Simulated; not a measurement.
# 1 ML Co on W(110), 3 substrate layers: parallel and opposed starts

Aim: find out whether 1 ML Co on W(110), 3 substrate layers carries moments, and which collinear order costs least.

Program: an electronic-structure code. Level of theory: PBE; plane-wave spin-polarised DFT, collinear, PAW, self-consistent single point; PAW set soft_1. Results are calculated unless marked as measured.

## 1. Set-up

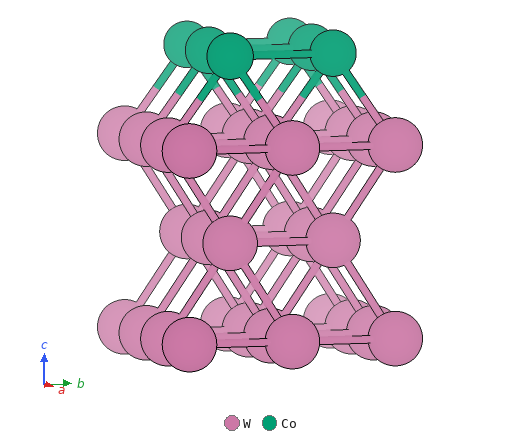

The starting structure, seen from the side, with the c axis up (tungsten pink, cobalt teal). 3×2×1 cells are drawn. Some periodic images of atoms are drawn too.

The cell holds 4 atoms: 3 W and 1 Co. Its edges and angles: a = 2.741 Å, b = 2.741 Å, c = 20.564 Å, α = 90.0°, β = 90.0°, γ = 109.5°. pseudomorphic film on a typed substrate lattice, hard-sphere layer spacings, unrelaxed, 14 A of vacuum. Vacuum lies along c.

## 2. Order 1, typed as ferro +

The first start has every moment pointing the same way.

input.yaml reads:

```yaml
crystal:
  lattice:
    - [1.582345, -2.237774, 0.0]
    - [1.582345, 2.237774, 0.0]
    - [0.0, 0.0, 20.564189]
  atoms:
    - { symbol: W, position: [0.0, 0.0, 0.340398] }
    - { symbol: W, position: [0.5, 0.5, 0.449217] }
    - { symbol: W, position: [0.0, 0.0, 0.558035] }
    - { symbol: Co, position: [0.5, 0.5, 0.659602], spin: 2.0 }
magnetization:
  spin_polarized: true
kpoints:
  mp_grid: { grid: [18, 18, 1] }
hamiltonian:
  xc: pbe
  pseudopotentials: { kind: paw, paw: { folder: soft_1 } }
scf:
  occupations: { method: fermi_dirac, width: 0.1 }
  lower_state_search: "off"
checkpoint:
  write: ground.run
  compress: false
  write_wavefunctions: false
  write_every: 100000
```

On the command line:

```
$ dft run input.yaml --threads 4 --pin off --max-ram 8192MiB --backend cpu --events-out ev --progress --plain --runs-dir out
```

Numbers of over 12 decimals in the logs are rounded to 6 here.

The program printed:

```text
Engine: dft, aarch64-unknown-linux-gnu
Pseudopotentials: kind: paw
Pseudopotential: W, paw, valence charge 14, recommended cutoff 420 eV (normal), soft_1/W.paw
Pseudopotential: Co, paw, valence charge 17, recommended cutoff 420 eV (normal), soft_1/Co.paw
Functional definition: PBE
  parameter kappa = 0.804
  parameter beta = 0.066725
  exchange = pbe_x(kappa = kappa, mu = beta*pi^2/3)
  correlation = pbe_c(beta = beta)
Crystal: 4 atoms, lattice volume = 145.633 Å³
Basis set: ecut = 420 eV, 2879 PW (Γ)
Bands: 37, of which v1, the nominal top of the filled ones, is band 30 counted from 1 (29 counted from 0)
Symmetry: 4 space group operations
Space group: Cmm2 (ITA 35), of the structure as read, at distance tolerance 5.3e-5 Å
Magnetic group: BNS 35.165 (UNI 263), of the structure as read, at distance tolerance 5.3e-5 Å
k-points: 91 of 324
Non-local potential: W, projectors of the file, l = 0: 3, l = 1: 2, l = 2: 2, l = 3: 1
Non-local potential: Co, projectors of the file, l = 0: 3, l = 1: 2, l = 2: 3, l = 3: 1
PAW form: soft (Blöchl's): semilocal exchange-correlation on the pseudo side does not see the compensation charge
PAW one-centre angular grid: W, 590 points (default); XC on 64 Gauss nodes
PAW one-centre angular grid: Co, 590 points (default); XC on 64 Gauss nodes
Initial density: superposition of atomic densities (neutral atoms: chi_scale 0, normalization atom)
Starting moments: Σ|m| = 2 μB on 1 of 4 sites
Initial wavefunctions: pseudopotential atomic-orbital guess
Functional: x = pbe(κ = 0.804, μ = 0.219515), c = pbe(β = 0.066725)
SCF iter   1: F=—  HF=-36283.125608 eV  |F-HF|=—  |Δ(HF+E_count)|=         —  Δρ=9.94e-2 (↑2.81e-2 ↓9.94e-2)  dr2=6.10e1  dr2_m=2.20e0  M=0.829 μB ∫|m|=0.920 μB  β_m=0.30  ethr=3.10e-3  ⟨swp⟩=7.7  Hψ=30038  notcnv=0
preconditioner: auto → LDOS  [metal: Δε(μ)=0.003 eV  Ē_g=5.084 eV  σ=0.100 eV  W_gap=0.01  n_scr=14 (ndim 8)  ℏωp=16.0 eV  f_vac=0.495  D(μ)=3.84/eV (n_scr^D=14)]
spin=Collinear: LDOS preconditioning applied to the charge; magnetization (m = ρ↑ − ρ↓) channel mixes plain (no charge-response kernel on spin).
SCF iter   2: F=—  HF=-36281.709184 eV  |F-HF|=—  |Δ(HF+E_count)|=    1.42e0  Δρ=6.21e-2 (↑2.03e-2 ↓6.21e-2)  dr2=3.49e1  dr2_m=7.44e-1  M=0.897 μB ∫|m|=1.001 μB  β_m=0.30  ethr=3.10e-3  ⟨swp⟩=2.3  Hψ=11512  notcnv=0  defer=16
SCF iter   3: F=—  HF=-36280.984115 eV  |F-HF|=—  |Δ(HF+E_count)|=   7.25e-1  Δρ=9.57e-3 (↑9.57e-3 ↓9.56e-3)  dr2=3.72e0  dr2_m=1.19e-2  M=1.304 μB ∫|m|=1.416 μB  β_m=1.00  ethr=3.10e-3  ⟨swp⟩=4.3  Hψ=15679  notcnv=0  defer=16
SCF iter   4: F=—  HF=-36280.960632 eV  |F-HF|=—  |Δ(HF+E_count)|=   2.35e-2  Δρ=1.27e-2 (↑1.27e-2 ↓1.22e-2)  dr2=1.67e0  dr2_m=2.27e-3  M=1.249 μB ∫|m|=1.434 μB  β_m=0.30  ethr=3.10e-3  ⟨swp⟩=2.2  Hψ=10163  notcnv=0  defer=15
SCF iter   5: F=—  HF=-36280.958055 eV  |F-HF|=—  |Δ(HF+E_count)|=   2.58e-3  Δρ=1.55e-2 (↑6.98e-3 ↓1.55e-2)  dr2=5.32e-1  dr2_m=1.59e-1  M=1.528 μB ∫|m|=1.709 μB  β_m=1.00  ethr=2.83e-3  ⟨swp⟩=2.0  Hψ=7481  notcnv=0  defer=12
SCF iter   6: F=—  HF=-36280.939976 eV  |F-HF|=—  |Δ(HF+E_count)|=   1.81e-2  Δρ=6.21e-3 (↑1.51e-3 ↓6.21e-3)  dr2=1.95e-1  dr2_m=9.45e-3  M=1.595 μB ∫|m|=1.793 μB  β_m=1.00  ethr=9.02e-4  ⟨swp⟩=1.5  Hψ=7847  notcnv=0  defer=10
SCF iter   7: F=—  HF=-36280.957084 eV  |F-HF|=—  |Δ(HF+E_count)|=   1.71e-2  Δρ=4.27e-3 (↑1.62e-3 ↓4.27e-3)  dr2=1.25e-1  dr2_m=2.92e-3  M=1.632 μB ∫|m|=1.838 μB  β_m=0.30  ethr=3.30e-4  ⟨swp⟩=1.3  Hψ=7249  notcnv=0  defer=10
Mixer restart at iter 7: flushing history
spin-set hold released at iteration 7 (site moments contracting): the magnetisation degrees of freedom join the quasi-Newton model from the next iteration; the mixer history was flushed
SCF iter   8: F=—  HF=-36280.982738 eV  |F-HF|=—  |Δ(HF+E_count)|=   2.57e-2  Δρ=5.69e-3 (↑9.69e-4 ↓5.69e-3)  dr2=1.78e-1  dr2_m=9.52e-3  M=1.673 μB ∫|m|=1.883 μB  β_m=0.65  ethr=2.12e-4  ⟨swp⟩=1.3  Hψ=7178  notcnv=0  defer=10
SCF iter   9: F=—  HF=-36281.007172 eV  |F-HF|=—  |Δ(HF+E_count)|=   2.44e-2  Δρ=7.38e-3 (↑9.45e-4 ↓7.38e-3)  dr2=2.66e-1  dr2_m=2.03e-2  M=1.743 μB ∫|m|=1.958 μB  β_m=0.70  ethr=2.12e-4  ⟨swp⟩=1.5  Hψ=6998  notcnv=0  defer=10
[...]
SCF iter  12: F=—  HF=-36281.010923 eV  |F-HF|=—  |Δ(HF+E_count)|=   1.32e-3  Δρ=1.15e-3 (↑3.05e-4 ↓1.15e-3)  dr2=1.18e-3  dr2_m=6.68e-4  M=1.759 μB ∫|m|=1.992 μB  β_m=0.82  ethr=4.71e-5  ⟨swp⟩=2.0  Hψ=7953  notcnv=0  defer=10
SCF iter  13: F=—  HF=-36281.011100 eV  |F-HF|=—  |Δ(HF+E_count)|=   1.77e-4  Δρ=1.50e-4 (↑8.63e-5 ↓1.50e-4)  dr2=4.11e-5  dr2_m=1.15e-5  M=1.758 μB ∫|m|=1.992 μB  β_m=0.83  ethr=2.00e-6  ⟨swp⟩=2.2  Hψ=8829  notcnv=0  defer=10
SCF iter  14: F=—  HF=-36281.011123 eV  |F-HF|=—  |Δ(HF+E_count)|=   2.27e-5  Δρ=7.70e-5 (↑2.07e-5 ↓7.70e-5)  dr2=1.02e-5  dr2_m=2.21e-6  M=1.755 μB ∫|m|=1.991 μB  β_m=0.87  ethr=6.96e-8  ⟨swp⟩=2.5  Hψ=12993  notcnv=0  defer=10
SCF iter  15: F=—  HF=-36281.011127 eV  |F-HF|=—  |Δ(HF+E_count)|=   4.74e-6  Δρ=5.61e-5 (↑1.11e-5 ↓5.61e-5)  dr2=9.18e-6  dr2_m=1.11e-6  M=1.755 μB ∫|m|=1.991 μB  β_m=0.81  ethr=1.74e-8  ⟨swp⟩=2.8  Hψ=12819  notcnv=0  defer=10
SCF iter  16: F=—  HF=-36281.011128 eV  |F-HF|=—  |Δ(HF+E_count)|=   1.11e-6  Δρ=1.61e-5 (↑9.54e-6 ↓1.61e-5)  dr2=6.98e-7  dr2_m=1.66e-7  M=1.755 μB ∫|m|=1.991 μB  β_m=0.81  ethr=1.56e-8  ⟨swp⟩=2.0  Hψ=8985  notcnv=0  defer=10
iter 17 did not close the SCF: its close was put off for a magnetic moment that had not settled (scf_convergence_deferred on its scf_iter line)
SCF iter  17: F=-36281.011129 eV  HF=-36281.011129 eV  |F-HF|=3.77e-8  |Δ(HF+E_count)|=   2.90e-7  Δρ=7.34e-6 (↑2.80e-6 ↓7.34e-6)  dr2=9.47e-8  dr2_m=1.83e-8  M=1.754 μB ∫|m|=1.990 μB  β_m=0.86  ethr=1.69e-10  ⟨swp⟩=1.9  Hψ=22663  notcnv=0
iter 18 did not close the SCF: its close was put off for a magnetic moment that had not settled (scf_convergence_deferred on its scf_iter line)
SCF iter  18: F=-36281.011129 eV  HF=-36281.011129 eV  |F-HF|=6.85e-8  |Δ(HF+E_count)|=   7.00e-8  Δρ=6.77e-6 (↑1.88e-6 ↓6.77e-6)  dr2=9.48e-8  dr2_m=1.96e-8  M=1.754 μB ∫|m|=1.990 μB  β_m=0.87  ethr=1.61e-10  ⟨swp⟩=1.0  Hψ=20041  notcnv=0
SCF iter  19: F=-36281.011129 eV  HF=-36281.011129 eV  |F-HF|=2.81e-8  |Δ(HF+E_count)|=   2.17e-8  Δρ=2.55e-6 (↑2.01e-6 ↓2.55e-6)  dr2=3.47e-8  dr2_m=4.12e-9  M=1.754 μB ∫|m|=1.990 μB  ethr=1.61e-10  ⟨swp⟩=1.0  Hψ=17837  notcnv=0
SCF 1 converged in 19 iterations: F = -36281.011129 eV  dr2 = 3.47e-8
  greatest PAW one-centre occupation: 1.001 electrons in one spin orbital (limit 2), on the Co atom at site 3 (counted from 0), in its partial waves of l = 1
SCF converged after 19 iterations
Magnetization: 1.7543 μB (30.3772 up, 28.6228 down)
Absolute magnetization: 1.9930 μB (∫|ρ↑−ρ↓|, with the PAW one-centre terms)
Spin contamination: 0.1966 ħ² per cell (⟨S²⟩ above its minimum at these occupations)
Per-site moments (μB) at R_I (Å): [(0.010275, 1.130540), (0.00260964, 1.130533), (0.035119, 1.080895), (1.740230, 1.080895)]
Free energy (F): -36281.011129 eV
Harris-Foulkes:  -36281.011129 eV  (|F-HF|=2.81e-8)
Internal energy: -36280.856478 eV  (E = F + TS)
E sigma→0 (E₀):  -36280.933803 eV
Entropy (-TS):   -0.154651 eV (-38.663 meV/atom)
Fermi energy:    6.019981 eV
--- Per-component energies (eV) ---
  E_band       = -1388.888241
  E_kinetic    = 1547.635024
  E_local      = -55409.704233  (includes V_loc(G=0)·N_el)
  E_nonlocal   = 361.800310
  E_hartree    = 26980.940683
  E_xc         = -889.193103
  E_vxc        = -804.423344  (∫ρ·V_xc dr)
  E_paw        = -27307.469156  (= ΣΔE_a)
  E_vpaw       = -1046.075551  (= ΣTr[D̂ρ^β])
  E_aug_tail   = 0.000427  (compensation charges beyond the density's cutoff)
  E_ewald      = 18435.133569
  E_smearing   = -0.154651  (= −TS)
  E_closure    = -0.000000  (closes the sum)
  Σ components = -36281.011129   (vs F -36281.011129, Δ=0.00e0)
```

Run time: 44 s. Hardware: 4 threads of Arm Neoverse V1, shared host; peak memory 0.87 GiB; 2.9 min of CPU time.

The column dr2 measures how far the density is from self-consistency, as an energy; F and HF (Harris–Foulkes) agree once it is small.

Site moment by atom:

| atom | site moment (μB) |
| --- | --- |
| W1 | 0.01 |
| W2 | 0.00 |
| W3 | 0.04 |
| Co4 | 1.74 |

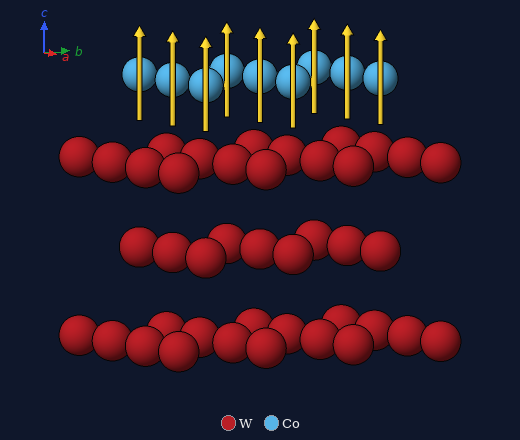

Site moment as arrows, the longest 1.74 μB. Up and down stand for the sign. Arrows give size and sign along the axis of quantisation, drawn up and down the page. 3×3×1 cells are drawn. Some periodic images of atoms are drawn too.

The run ends ferromagnetic, with moments up to 1.74 μB.

## 3. Order 2, typed as antiferro q=(1/2,1/2,0) +−

Wavevectors q are in fractions of the reciprocal vectors of the first cell as typed.

Now an order with opposed moments, at the same cutoff and smearing.

This order needs a doubled cell of 8 atoms.

input.yaml, the sections that differ from step 2:

```yaml
crystal:
  lattice:
    - [3.16469, -4.475548, 0.0]
    - [3.16469, 0.0, 0.0]
    - [0.0, 0.0, 20.564189]
  atoms:
    - { symbol: W, position: [0.0, 0.0, 0.340398] }
    - { symbol: W, position: [0.5, 0.0, 0.340398] }
    - { symbol: W, position: [0.0, 0.5, 0.449217] }
    - { symbol: W, position: [0.5, 0.5, 0.449217] }
    - { symbol: W, position: [0.0, 0.0, 0.558035] }
    - { symbol: W, position: [0.5, 0.0, 0.558035] }
    - { symbol: Co, position: [0.0, 0.5, 0.659602], spin: 2.0 }
    - { symbol: Co, position: [0.5, 0.5, 0.659602], spin: -2.0 }
kpoints:
  mp_grid: { grid: [9, 18, 1] }
# magnetization, hamiltonian, scf, checkpoint: as in step 2
```

The program printed:

```text
[...]
Crystal: 8 atoms, lattice volume = 291.265 Å³
Basis set: ecut = 420 eV, 5701 PW (Γ)
Bands: 74, of which v1, the nominal top of the filled ones, is band 59 counted from 1 (58 counted from 0)
[... 1 set-up line left out ...]
[...]
k-points: 50 of 162
[...]
Starting moments: Σ|m| = 4 μB on 2 of 8 sites
Starting magnetic order: antiferromagnet; a translation exchanges its spin sublattices: spin-degenerate at every k-point
[...]
SCF iter   1: F=—  HF=-72566.297675 eV  |F-HF|=—  |Δ(HF+E_count)|=         —  Δρ=7.39e-2 (↑7.39e-2 ↓7.39e-2)  dr2=1.22e2  dr2_m=4.54e0  M=0.000 μB ∫|m|=1.779 μB  β_m=0.30  ethr=3.10e-3  ⟨swp⟩=8.0  Hψ=15882  notcnv=0  defer=10
[...]
SCF iter  21: F=-72561.869779 eV  HF=-72561.869779 eV  |F-HF|=1.24e-8  |Δ(HF+E_count)|=   6.64e-8  Δρ=1.12e-6 (↑1.12e-6 ↓1.12e-6)  dr2=1.42e-8  dr2_m=7.88e-10  M=0.000 μB ∫|m|=3.545 μB  ethr=8.47e-11  ⟨swp⟩=1.3  Hψ=8041  notcnv=0
SCF 1 converged in 21 iterations: F = -72561.869779 eV  dr2 = 1.42e-8
[...]
SCF converged after 21 iterations
Magnetization: 0.0000 μB (59.0000 up, 59.0000 down)
Absolute magnetization: 3.5513 μB (∫|ρ↑−ρ↓|, with the PAW one-centre terms)
[...]
Per-site moments (μB) at R_I (Å): [(-0.060748, 1.130540), (0.060748, 1.130540), (0.011621, 1.130533), (-0.011621, 1.130533), (-0.00880175, 1.080895), (0.00880175, 1.080895), (1.495045, 1.080895), (-1.495045, 1.080895)]
Free energy (F): -72561.869779 eV
[...]
Internal energy: -72561.573899 eV  (E = F + TS)
E sigma→0 (E₀):  -72561.721839 eV
Entropy (-TS):   -0.295881 eV (-36.985 meV/atom)
Fermi energy:    6.023357 eV
[...]
```

The job ended after 50 s (4 threads; peak memory 1.5 GiB; 3.3 min of CPU time).

Site moment by atom:

| atom | site moment (μB) |
| --- | --- |
| W1 | -0.06 |
| W2 | 0.06 |
| W3 | 0.01 |
| W4 | -0.01 |
| W5 | -0.01 |
| W6 | 0.01 |
| Co7 | 1.50 |
| Co8 | -1.50 |

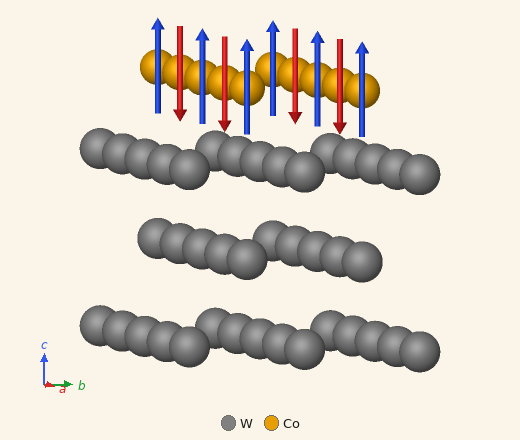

Site moment as arrows, the longest 1.50 μB. Up and down stand for the sign. Arrows give size and sign along the axis of quantisation, drawn up and down the page. The two directions have two colours. 2×2×1 cells are drawn. Some periodic images of atoms are drawn too.

The run ends antiferromagnetic, with moments up to 1.50 μB, 19.1 meV an atom above the first run in free energy.

## 4. Run 3 (antiferro q=(0,1/2,0) +−)

The density is converged from the given moments; the state reached depends on that start.

The cell is doubled to 8 atoms to hold this order.

This run holds the same structure in another cell (a 5.481 → 2.741 Å, b 3.165 → 5.481 Å, γ 54.7 → 109.5°).

input.yaml, the sections that differ from step 3:

```yaml
crystal:
  lattice:
    - [1.582345, -2.237774, 0.0]
    - [3.16469, 4.475548, 0.0]
    - [0.0, 0.0, 20.564189]
  atoms:
    - { symbol: W, position: [0.0, 0.0, 0.340398] }
    - { symbol: W, position: [0.0, 0.5, 0.340398] }
    - { symbol: W, position: [0.5, 0.25, 0.449217] }
    - { symbol: W, position: [0.5, 0.75, 0.449217] }
    - { symbol: W, position: [0.0, 0.0, 0.558035] }
    - { symbol: W, position: [0.0, 0.5, 0.558035] }
    - { symbol: Co, position: [0.5, 0.25, 0.659602], spin: 2.0 }
    - { symbol: Co, position: [0.5, 0.75, 0.659602], spin: -2.0 }
kpoints:
  mp_grid: { grid: [18, 9, 1] }
# magnetization, hamiltonian, scf, checkpoint: as in step 3
```

The program printed:

```text
[...]
Crystal: 8 atoms, lattice volume = 291.265 Å³
Basis set: ecut = 420 eV, 5721 PW (Γ)
Bands: 74, of which v1, the nominal top of the filled ones, is band 59 counted from 1 (58 counted from 0)
Symmetry: 2 space group operations
[...]
k-points: 82 of 162
[...]
Starting moments: Σ|m| = 4 μB on 2 of 8 sites
[...]
Free energy (F): -72561.949837 eV
[...]
Internal energy: -72561.647604 eV  (E = F + TS)
E sigma→0 (E₀):  -72561.798721 eV
Entropy (-TS):   -0.302233 eV (-37.779 meV/atom)
Fermi energy:    6.031910 eV
[...]
[key lines of the parts left out:]
SCF converged after 21 iterations
Magnetization: 0.0000 μB (59.0000 up, 59.0000 down)
```

It took 73 s on 4 threads; peak memory 2 GiB; 4.8 min of CPU time.

Site moment by atom:

| atom | site moment (μB) |
| --- | --- |
| W1 | 0.00 |
| W2 | 0.00 |
| W3 | -0.01 |
| W4 | 0.01 |
| W5 | 0.00 |
| W6 | 0.00 |
| Co7 | 1.65 |
| Co8 | -1.65 |

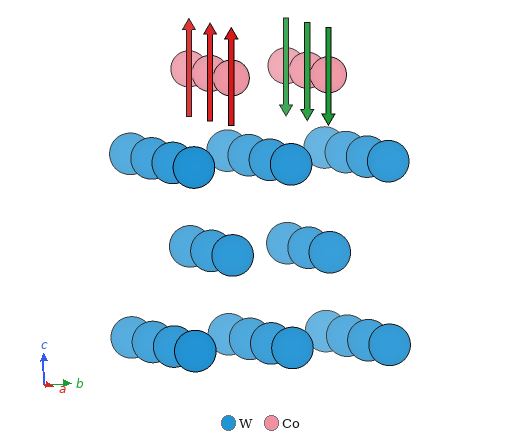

Site moment as arrows, the longest 1.65 μB. Up and down stand for the sign. Arrows give size and sign along the axis of quantisation, drawn up and down the page. The two directions have two colours. 3×1×1 cells are drawn. Some periodic images of atoms are drawn too.

The run ends antiferromagnetic, with moments up to 1.65 μB, 9.05 meV an atom above the first run in free energy.

## 5. The states side by side

Lowest of the starts tried; no proof of the ground state. Ranking, by row:

| typed order | final state | order kept | energy over the lowest (meV an atom) | energy (meV a magnetic atom) | largest moment (μB) | net moment (μB a cell) | atoms |
| --- | --- | --- | --- | --- | --- | --- | --- |
| ferro + | ferromagnetic | yes | 0 | 0 | 1.74 | 1.754 | 4 |
| antiferro q=(0,1/2,0) +- | antiferromagnetic | yes | 9.053 | 36.21 | 1.655 | 0 | 8 |
| antiferro q=(1/2,1/2,0) +- | antiferromagnetic | yes | 19.06 | 76.24 | 1.495 | 0 | 8 |

## 6. Check by the couplings

Couplings from a run on the lowest state (constrained moments), for some of the shells:

| pair | distance (Å) | mean J (meV) | range within the shell (meV) |
| --- | --- | --- | --- |
| Co–Co | 2.74 | 10.3 | 0 |
| Co–Co | 3.16 | -4.74 | 0 |
| Co–Co | 4.48 | -0.429 | 0 |
| Co–Co | 5.25 | 0.0518 | 0 |
| Co–Co | 5.48 | -0.658 | 0 |
| Co–Co | 6.33 | 0.720 | 0 |
| Co–Co | 6.90 | 0.154 | 0 |
| Co–Co | 7.75 | 0.0596 | 0 |

With E = −Σ J e·e over ordered pairs, summed pair by pair out to 8.95 Å, the orders cost (meV a magnetic atom):

| typed order | self-consistent | from the couplings |
| --- | --- | --- |
| ferro + | 0.0 | 0.0 |
| antiferro q=(0,1/2,0) +- | 36.2 | 21.6 |
| antiferro q=(1/2,1/2,0) +- | 76.2 | 83.6 |

## 7. Summary of results

| Property | Result |
| --- | --- |
| lowest state found | ferromagnetic (typed ferro +) |
| largest site moment in that state | 1.74 μB |
| net moment a cell in that state | 1.75 μB |
| next state | antiferromagnetic, 36.2 meV a magnetic atom higher |

What this shows: Of the runs that finished, the ferromagnetic state from the start «ferro +» lies lowest, with moments up to 1.74 μB, 36 meV a magnetic atom below the next, an antiferromagnetic state. The couplings rank the orders as the self-consistent runs do; the largest miss is 14.6 meV, on an order at 36.2 meV.

Caveats: Only free energies at a smearing of 0.1 eV are compared; with states at the Fermi level the differences shift at zero width. Only the starts of this study were tried; further patterns, canted and longer-period orders are not in the ranking. The program's own search for lower states was off in the run that this rests on.

[Logs and program files are shortened in this print: banners, set-up blocks, solver, clock and traceback lines can be left out without a mark of their own.]

[Logs are printed without paths, hosts, clocks, repeated set-up lines and the standing remarks that a program may print on its own settings, such as how far it seeks lower states.]

[Hosts, paths, dates, database ids (printed as entryN), source tags and the programs' standing remarks are cut or masked in the printed files.]

[Where a cell is said to come from a database of computed structures, the database is the Materials Project.]
